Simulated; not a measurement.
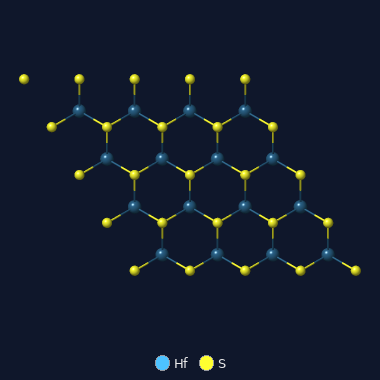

The system is Cl on a two-dimensional sheet of HfS₂ of the 1H type (12 atoms of substrate and one adsorbate in a 2 × 2 cell); the picture shows it without the atoms that are moved over the map. Cl is moved over the surface cell; relaxed at each place: the height of the adsorbate's atoms; substrate rigid; the origin of the map has the adsorbate above S5. Places are given modulo a cell vector. The map is drawn in real space over the plane of the surface. The grid has 6 × 6 points; 10 points were computed and 26 follow by symmetry. Places are given in fractions of the 1 × 1 surface cell. All energies are given in eV relative to the lowest grid point. Energies and slopes of some neighbouring points disagree (a jump in structure or state, or too coarse a mesh). The magnetic moment jumps between some neighbouring points. These are results of DFT PBE+D3(BJ), scalar-relativistic, plane waves, PAW, not measurements. Settings: cutoff 420 eV, k-mesh 6×6×1, gaussian smearing 0.05 eV, spin-polarised.

Range: position of Cl13 along the first surface vector from 0.000 to 0.833; position of Cl13 along the second surface vector from 0.000 to 0.833.

### What landscape does the calculation give?

The lowest grid point is at the top site over a surface S atom, (0/6, 0/6) of the cell vectors. The highest grid point, a threefold hollow, (2/6, 4/6) of the cell vectors, lies 0.83 eV above the lowest. At the lowest point the adsorbate has 1 S at 2.06 Å as nearest neighbours, at the highest 3 S at 3.22 Å. Its relaxed height above the top atom is 2.06 Å at the lowest and 2.50 Å at the highest point.

```tsv
second ↓, first →	0/6	1/6	2/6	3/6	4/6	5/6
5/6	0.08	0.29	0.61	0.61	0.29	0.08
4/6	0.35	0.61	0.83	0.61	0.35	0.24
3/6	0.73	0.61	0.61	0.73	0.56	0.56
2/6	0.35	0.29	0.35	0.56	0.83	0.56
1/6	0.08	0.08	0.24	0.56	0.56	0.24
0/6	0.00	0.08	0.35	0.73	0.35	0.08
```

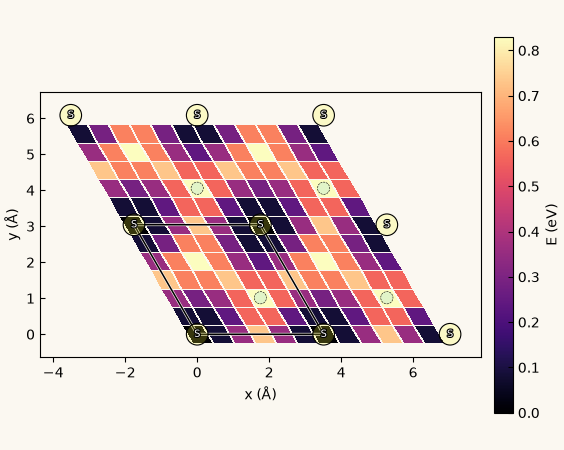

Drawn: one coloured cell a grid point, labelled circles for the atoms of the top layer and small ones for the second layer, the outline of one cell of the 2 × 2 shown.

Each point was launched as `dft run input.yaml --threads 2 --pin off --max-ram 6144MiB --backend cpu --events-out ev --progress --plain --runs-dir out`. Time for the 10 points that were run: 41 min on 2 threads of AMD EPYC 9R45 96-Core Processor (Zen 5) (shared host).

PAW datasets: the set soft_1.
